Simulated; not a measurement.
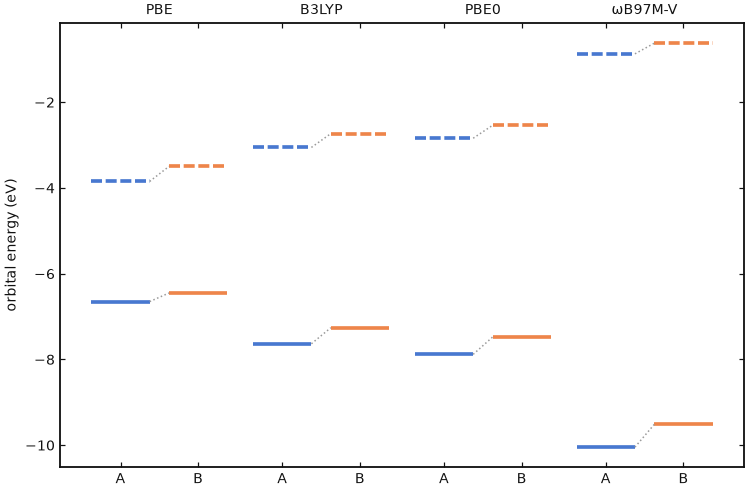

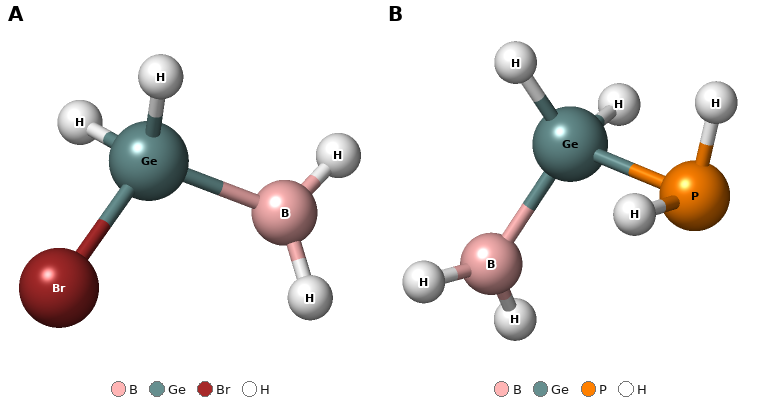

One change: A, BGeH₄Br (SMILES [BH2][GeH2][Br]), becomes B, BGePH₆ (SMILES [BH2][GeH2][PH2]). Br on Ge is replaced by PH₂. HOMO (solid) and LUMO (dashed) computed in def2-TZVPP at PBE0-D4/def2-TZVP geometries, both minima by their frequencies, gas phase.

What does the change do to HOMO and LUMO?

PBE: the HOMO rises by 0.20 eV, the LUMO rises by 0.35 eV, and the separation goes from 2.80 to 2.95 eV. B3LYP: the HOMO rises by 0.37 eV, the LUMO rises by 0.32 eV, and the separation goes from 4.58 to 4.53 eV. PBE0: the HOMO rises by 0.40 eV, the LUMO rises by 0.30 eV, and the separation goes from 5.04 to 4.94 eV. ωB97M-V: the HOMO rises by 0.53 eV, the LUMO rises by 0.25 eV, and the separation goes from 9.17 to 8.89 eV.

Do the functionals agree on the effect?

They agree on the direction for both levels; the HOMO shift lies between 0.20 and 0.53 eV and the LUMO shift between 0.25 and 0.35 eV, while the separations themselves differ by up to 6.4 eV between functionals.
